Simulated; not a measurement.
# B2SbN: how the settings move a single-point run

Question: which choices in the input matter for B2SbN? The cell is built on a prototype (ordering on zincblende) and needn't be the phase found in nature.

Method: reference: DFT, HSE06, plane waves, PAW.

## Step 1: Starting point

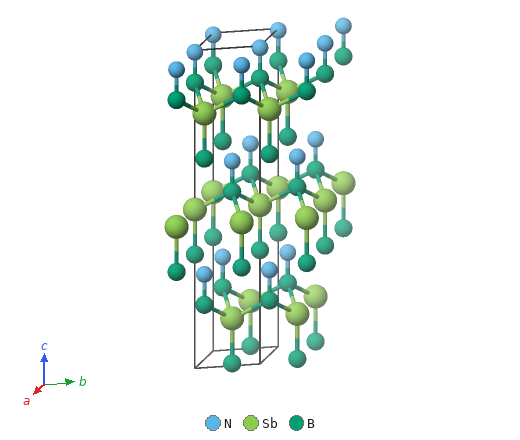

The starting structure, seen slightly off an axis (nitrogen blue, antimony green, boron teal). 2×2×1 cells are drawn. The cell drawn here is the conventional one.

Structure file:

```cif
data_structure
_symmetry_space_group_name_H-M 'R3m:H'
_symmetry_Int_Tables_number 160
_cell_length_a 3.2475
_cell_length_b 3.2475
_cell_length_c 15.9684
_cell_angle_alpha 90.000
_cell_angle_beta 90.000
_cell_angle_gamma 120.000
_cell_volume 145.85
loop_
_atom_site_label
_atom_site_type_symbol
_atom_site_symmetry_multiplicity
_atom_site_Wyckoff_symbol
_atom_site_fract_x
_atom_site_fract_y
_atom_site_fract_z
_atom_site_occupancy
N1 N 3 a 0.66667 0.33333 0.32736 1
Sb1 Sb 3 a 0.33333 0.66667 0.16624 1
B1 B 3 a 0.33333 0.66667 0.02472 1
B2 B 3 a 0.66667 0.33333 0.23168 1
```

## Step 2: Baseline

Input file input.yaml:

```yaml
crystal:
  lattice:
    - [1.6237561298, 0.9374760386, 5.3228133991]
    - [-1.6237561298, 0.9374760386, 5.3228133991]
    - [0.0, -1.8749520772, 5.3228133991]
  atoms:
    - { symbol: "N", position: [0.0059703811, 0.0059703811, 0.0059703811] }
    - { symbol: Sb, position: [0.5004286975, 0.5004286975, 0.5004286975] }
    - { symbol: B, position: [0.6419502601, 0.6419502601, 0.6419502601] }
    - { symbol: B, position: [0.1016506613, 0.1016506613, 0.1016506613] }
kpoints:
  mp_grid: { grid: [4, 4, 4] }
hamiltonian:
  xc: hse06
scf:
  occupations: { method: fermi_dirac, width: 0.02 }
  n_extra_bands: 5
output:
  forces: true
  stress: true
  eigenvalues: true
```

Run with:

```bash
dft run input.yaml --threads 4 --pin off --max-ram 3686MiB --backend cpu --events-out ev --progress --plain --runs-dir out
```

The program printed (excerpt; [...] marks lines left out):

```text
Warning: output.stress: scf.convergence.dr2_threshold = 1e-7 eV (the SCF's general default) is looser than the 4e-10 eV advised for a printed stress (1e-10 eV for each atom of the cell: 4). What an SCF threshold leaves in a stress goes as its square root, and in the free energy as the [...]
Warning: output.stress: scf.exx.energy_threshold = 1e-6 eV is looser than the 4e-8 eV advised for a stress under a hybrid functional (1e-8 eV for each atom of the cell: 4). Every SCF of the exchange loop can meet its threshold on dr2 while the loop round them stops early: no threshold on [...]
Warning: RAYON_NUM_THREADS=4 ignored (pool sized by the plan → 4); use --threads N
[...]
scf.n_extra_bands = 5 over 13 filled bands (N_el = 26.0): the run solves 18 bands
[...]
Pseudopotentials: kind: paw
Pseudopotential: N, paw, valence charge 5, recommended cutoff 420 eV (normal), N.paw
Pseudopotential: Sb, paw, valence charge 15, recommended cutoff 420 eV (normal), Sb.paw
Pseudopotential: B, paw, valence charge 3, recommended cutoff 420 eV (normal), B.paw
Functional definition: HSE06
[...]
Crystal: 4 atoms, lattice volume = 48.615 Å³
Basis set: ecut = 420 eV, 971 PW (Γ), FFT grids on a1−a3, a2−a3, a3, exchange–correlation on 48×48×80 points (8 copies of the dense FFT grid, shifted against one another)
Bands: 18, of which v1, the nominal top of the filled ones, is band 13 counted from 1 (12 counted from 0)
Symmetry: 6 space group operations
Space group: R3m (ITA 160), of the structure as read, at distance tolerance 3.6e-5 Å
k-points: 13 of 64 (time reversal used)
[...]
SCF iter   1: F=—  HF=-7177.138233 eV  |F-HF|=—  |Δ(HF+E_count)|=         —  Δρ=5.77e-3  dr2=2.72e-2  ethr=1.77e-3  ⟨swp⟩=8.0  Hψ=1024  notcnv=0
[...]
Frozen-core exchange: fock
[...]
SCF 2 stopped early in 6 iterations: F = -7181.263680 eV  dr2 = 2.21e-6
[...]
hybrid outer 1: dexx = +6.942e-3 eV, tail = 2.58e-5 eV
[...]
Frozen-core exchange: fock
[...]
SCF iter   6: F=-7181.263662 eV  HF=-7181.263662 eV  |F-HF|=9.09e-12  |Δ(HF+E_count)|=  9.75e-10  Δρ=3.25e-7  dr2=3.07e-11  ethr=1.11e-11  ⟨swp⟩=3.2  Hψ=509  notcnv=0  defer=1
[...]
hybrid outer 2: dexx = +3.221e-7 eV, tail = 2.59e-9 eV, Δε = 1.97e-3 eV (about 3.06e-5 eV left of the loop's levels), ΔF = 2.54e-3 eV/Å (tail 2.06e-4)
hybrid SCF converged: 2 outer / 12 inner (+8 warm-up), last move |dexx| = 3.22e-7 eV, tail = 2.59e-9 eV
Stability not checked: this state was not tested for a lower state beside it, because the functional holds exact exchange (a hybrid, or Hartree-Fock), whose exchange loop this test does not read (fock_operator; see scf.lower_state_search)
Free energy (F): -7181.263662 eV
Frozen-core exchange: fock
[...]
E sigma→0 (E₀):  -7181.263227 eV
Entropy (-TS):   -0.000872 eV (-0.218 meV/atom)
Fermi energy:    11.843943 eV
[...]
--- Forces (eV/Å), atoms counted from 1 ---
  atom   1  N      0.00000000    -0.00000000    -0.14311750
  atom   2  Sb     0.00000000    -0.00000000     0.11163696
  atom   3  B      0.00000000     0.00000000     0.22000892
  atom   4  B      0.00000000    -0.00000000    -0.18848325
[...]
--- Stress (GPa, compression-positive) ---
       -3.228611       0.000000       0.000000
        0.000000      -3.228611      -0.000000
        0.000000      -0.000000      -2.294633
  P = ⅓ Tr σ = -2.9173 GPa (-29.173 kbar)
--- Band table (eV; the first three rows and the last of 13) ---
  k-point 0: bands = ["-20.6669", "-20.6669", "-20.6379", "-20.5464", "-20.5464", "-8.7440", "-3.9605", "0.1355", "6.3472", "6.3472", "8.0959", "10.4663", "12.5038", "12.5038", "15.1342", "15.1342", "15.5649", "17.3298"]
[...]
```

Run time: 10 s. Hardware: 4 threads of Arm Neoverse V1, shared host; peak memory 0.84 GiB.

## Step 3: Changing settings: exchange pbe, correlation pbe, coeff 0.1

Edit input.yaml of step 2 so:

```diff
@@ -13,3 +13,3 @@
 hamiltonian:
-  xc: hse06
+  xc: { exchange: pbe, correlation: pbe, exx: { coeff: 0.1 } }
 scf:
```

Run with:

```bash
dft run input.yaml --threads 4 --pin off --max-ram 3686MiB --backend cpu --events-out ev --progress --plain --runs-dir out
```

The program printed (excerpt; [...] marks lines left out):

```text
Warning: output.stress: scf.convergence.dr2_threshold = 1e-7 eV (the SCF's general default) is looser than the 4e-10 eV advised for a printed stress (1e-10 eV for each atom of the cell: 4). What an SCF threshold leaves in a stress goes as its square root, and in the free energy as the [...]
Warning: output.stress: scf.exx.energy_threshold = 1e-6 eV is looser than the 4e-8 eV advised for a stress under a hybrid functional (1e-8 eV for each atom of the cell: 4). Every SCF of the exchange loop can meet its threshold on dr2 while the loop round them stops early: no threshold on [...]
Warning: RAYON_NUM_THREADS=4 ignored (pool sized by the plan → 4); use --threads N
[...]
scf.n_extra_bands = 5 over 13 filled bands (N_el = 26.0): the run solves 18 bands
[...]
Pseudopotentials: kind: paw
Pseudopotential: N, paw, valence charge 5, recommended cutoff 420 eV (normal), N.paw
Pseudopotential: Sb, paw, valence charge 15, recommended cutoff 420 eV (normal), Sb.paw
Pseudopotential: B, paw, valence charge 3, recommended cutoff 420 eV (normal), B.paw
Functional definition: unnamed
[...]
Crystal: 4 atoms, lattice volume = 48.615 Å³
[...]
hybrid SCF converged: 2 outer / 15 inner (+8 warm-up), last move |dexx| = 2.38e-8 eV, tail = 2.77e-10 eV
Stability not checked: this state was not tested for a lower state beside it, because the functional holds exact exchange (a hybrid, or Hartree-Fock), whose exchange loop this test does not read (fock_operator; see scf.lower_state_search)
Free energy (F): -7178.498600 eV
Frozen-core exchange: fock
[...]
E sigma→0 (E₀):  -7178.498166 eV
Entropy (-TS):   -0.000866 eV (-0.217 meV/atom)
Fermi energy:    11.889184 eV
[...]
--- Forces (eV/Å), atoms counted from 1 ---
  atom   1  N      0.00000000    -0.00000000    -0.19458375
  atom   2  Sb    -0.00000000    -0.00000000     0.20628955
  atom   3  B      0.00000000     0.00000000     0.19650948
  atom   4  B      0.00000000    -0.00000000    -0.20814335
[...]
--- Stress (GPa, compression-positive) ---
       -0.743083       0.000000      -0.000000
       -0.000000      -0.743083      -0.000000
       -0.000000      -0.000000       0.257498
  P = ⅓ Tr σ = -0.4096 GPa (-4.096 kbar)
--- Band table (eV; the first three rows and the last of 13) ---
  k-point 0: bands = ["-19.2699", "-19.2699", "-19.2457", "-19.1598", "-19.1598", "-7.5101", "-3.1124", "0.8378", "6.6645", "6.6645", "8.3676", "10.3285", "12.6326", "12.6326", "14.8880", "14.8880", "15.3274", "17.0574"]
[...]
```

Wall time 9.9 s (4 threads of Arm Neoverse V1, shared host); peak memory 0.84 GiB.

A change of functional puts the total energy on another scale; the pressure goes from -2.9 to -0.4 GPa. At this fixed cell a higher pressure means that this functional prefers a larger volume than the reference.

## Step 4: Changed: exchange pbe, correlation pbe, coeff 0.75, omega 0.2078

Edit input.yaml of step 2 so:

```diff
@@ -13,3 +13,6 @@
 hamiltonian:
-  xc: hse06
+  xc:
+    exchange: pbe
+    correlation: pbe
+    exx: { coeff: 0.75, omega: 0.2078 }
 scf:
```

Run with:

```bash
dft run input.yaml --threads 4 --pin off --max-ram 3686MiB --backend cpu --events-out ev --progress --plain --runs-dir out
```

The program printed (excerpt; [...] marks lines left out):

```text
Warning: output.stress: scf.convergence.dr2_threshold = 1e-7 eV (the SCF's general default) is looser than the 4e-10 eV advised for a printed stress (1e-10 eV for each atom of the cell: 4). What an SCF threshold leaves in a stress goes as its square root, and in the free energy as the [...]
Warning: output.stress: scf.exx.energy_threshold = 1e-6 eV is looser than the 4e-8 eV advised for a stress under a hybrid functional (1e-8 eV for each atom of the cell: 4). Every SCF of the exchange loop can meet its threshold on dr2 while the loop round them stops early: no threshold on [...]
Warning: RAYON_NUM_THREADS=4 ignored (pool sized by the plan → 4); use --threads N
[...]
scf.n_extra_bands = 5 over 13 filled bands (N_el = 26.0): the run solves 18 bands
[...]
Pseudopotentials: kind: paw
Pseudopotential: N, paw, valence charge 5, recommended cutoff 420 eV (normal), N.paw
Pseudopotential: Sb, paw, valence charge 15, recommended cutoff 420 eV (normal), Sb.paw
Pseudopotential: B, paw, valence charge 3, recommended cutoff 420 eV (normal), B.paw
Functional definition: unnamed
[...]
Crystal: 4 atoms, lattice volume = 48.615 Å³
[...]
hybrid SCF converged: 6 outer / 46 inner (+8 warm-up), last move |dexx| = 3.63e-8 eV, tail = 1.45e-9 eV
Stability not checked: this state was not tested for a lower state beside it, because the functional holds exact exchange (a hybrid, or Hartree-Fock), whose exchange loop this test does not read (fock_operator; see scf.lower_state_search)
Free energy (F): -7190.004712 eV
Frozen-core exchange: fock
[...]
E sigma→0 (E₀):  -7190.004009 eV
Entropy (-TS):   -0.001406 eV (-0.351 meV/atom)
Fermi energy:    11.801486 eV
[...]
--- Forces (eV/Å), atoms counted from 1 ---
  atom   1  N      0.00000000    -0.00000000     0.01047721
  atom   2  Sb     0.00000000    -0.00000000    -0.81298592
  atom   3  B      0.00000000     0.00000000     0.10354954
  atom   4  B      0.00000000     0.00000000     0.69898796
[...]
--- Stress (GPa, compression-positive) ---
       -9.761124       0.000000      -0.000000
       -0.000000      -9.761124      -0.000000
        0.000000      -0.000000     -12.187338
  P = ⅓ Tr σ = -10.5699 GPa (-105.699 kbar)
--- Band table (eV; the first three rows and the last of 13) ---
  k-point 0: bands = ["-25.6950", "-25.6950", "-25.6719", "-25.5523", "-25.5523", "-13.4888", "-7.1895", "-2.7825", "4.5668", "4.5668", "6.6075", "10.7170", "12.2085", "12.2085", "16.3419", "16.3419", "16.8781", "18.8517"]
[...]
```

Run time: 16 s. Hardware: 4 threads of Arm Neoverse V1, shared host; peak memory 0.85 GiB.

After a change of functional the difference of the totals has no physical meaning; the pressure goes from -2.9 to -10.6 GPa and the largest force goes from 0.22 to 0.81 eV/Å. At this fixed cell a lower pressure means that this functional prefers a smaller volume than the reference. Cost: 54 SCF cycles against 20, 16 s against 10 s.

## Step 5: Changing settings: preconditioner none

Edit input.yaml of step 2 so:

```diff
@@ -17,2 +17,3 @@
   n_extra_bands: 5
+  mixing: { preconditioner: none }
 output:
```

Run with:

```bash
dft run input.yaml --threads 4 --pin off --max-ram 3686MiB --backend cpu --events-out ev --progress --plain --runs-dir out
```

The program printed (excerpt; [...] marks lines left out):

```text
Warning: output.stress: scf.convergence.dr2_threshold = 1e-7 eV (the SCF's general default) is looser than the 4e-10 eV advised for a printed stress (1e-10 eV for each atom of the cell: 4). What an SCF threshold leaves in a stress goes as its square root, and in the free energy as the [...]
Warning: output.stress: scf.exx.energy_threshold = 1e-6 eV is looser than the 4e-8 eV advised for a stress under a hybrid functional (1e-8 eV for each atom of the cell: 4). Every SCF of the exchange loop can meet its threshold on dr2 while the loop round them stops early: no threshold on [...]
Warning: RAYON_NUM_THREADS=4 ignored (pool sized by the plan → 4); use --threads N
[...]
scf.n_extra_bands = 5 over 13 filled bands (N_el = 26.0): the run solves 18 bands
[...]
Pseudopotentials: kind: paw
Pseudopotential: N, paw, valence charge 5, recommended cutoff 420 eV (normal), N.paw
Pseudopotential: Sb, paw, valence charge 15, recommended cutoff 420 eV (normal), Sb.paw
Pseudopotential: B, paw, valence charge 3, recommended cutoff 420 eV (normal), B.paw
Functional definition: HSE06
[...]
Crystal: 4 atoms, lattice volume = 48.615 Å³
[...]
hybrid SCF converged: 2 outer / 12 inner (+10 warm-up), last move |dexx| = 3.20e-7 eV, tail = 2.60e-9 eV
Stability not checked: this state was not tested for a lower state beside it, because the functional holds exact exchange (a hybrid, or Hartree-Fock), whose exchange loop this test does not read (fock_operator; see scf.lower_state_search)
Free energy (F): -7181.263662 eV
Frozen-core exchange: fock
[...]
E sigma→0 (E₀):  -7181.263227 eV
Entropy (-TS):   -0.000872 eV (-0.218 meV/atom)
Fermi energy:    11.843943 eV
[...]
--- Forces (eV/Å), atoms counted from 1 ---
  atom   1  N      0.00000000    -0.00000000    -0.14311818
  atom   2  Sb    -0.00000000    -0.00000000     0.11163955
  atom   3  B      0.00000000     0.00000000     0.22000913
  atom   4  B      0.00000000    -0.00000000    -0.18848422
[...]
--- Stress (GPa, compression-positive) ---
       -3.228605       0.000000       0.000000
        0.000000      -3.228605      -0.000000
        0.000000      -0.000000      -2.294620
  P = ⅓ Tr σ = -2.9173 GPa (-29.173 kbar)
--- Band table (eV; the first three rows and the last of 13) ---
  k-point 0: bands = ["-20.6669", "-20.6669", "-20.6379", "-20.5464", "-20.5464", "-8.7440", "-3.9605", "0.1355", "6.3472", "6.3472", "8.0959", "10.4663", "12.5038", "12.5038", "15.1342", "15.1342", "15.5649", "17.3298"]
[...]
```

Wall time 10 s (4 threads of Arm Neoverse V1, shared host); peak memory 0.84 GiB.

The changed mixing doesn't alter the result here (within 0.5 meV/atom). Cost: 22 SCF cycles against 20.

## Step 6: Comparison

| run | ending | energy change | pressure (GPa) | gap (eV) | force (eV/Å) | cycles | time |
| --- | --- | --- | --- | --- | --- | --- | --- |
| reference | converged | 0 | -2.9 | 0.00 | 0.22 | 20 | 10 s |
| 1: exchange pbe, correlation pbe, coeff 0.1 | converged | not comparable | -0.4 | 0.00 | 0.21 | 23 | 9.9 s |
| 2: exchange pbe, correlation pbe, coeff 0.75, omega 0.2078 | converged | not comparable | -10.6 | 0.00 | 0.81 | 54 | 16 s |
| 3: preconditioner none | converged | 0.0 meV/atom | -2.9 | 0.00 | 0.22 | 22 | 10 s |

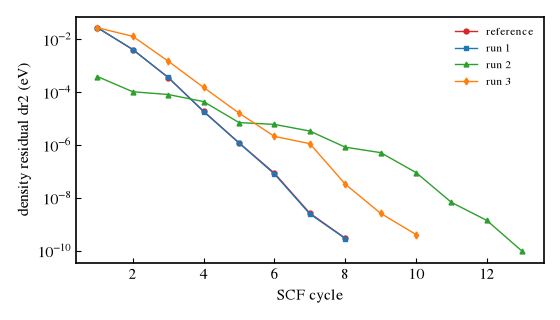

Residual by cycle in the longest SCF loop of each run; runs are numbered as in the table.

«preconditioner none» leaves the energy as it was.
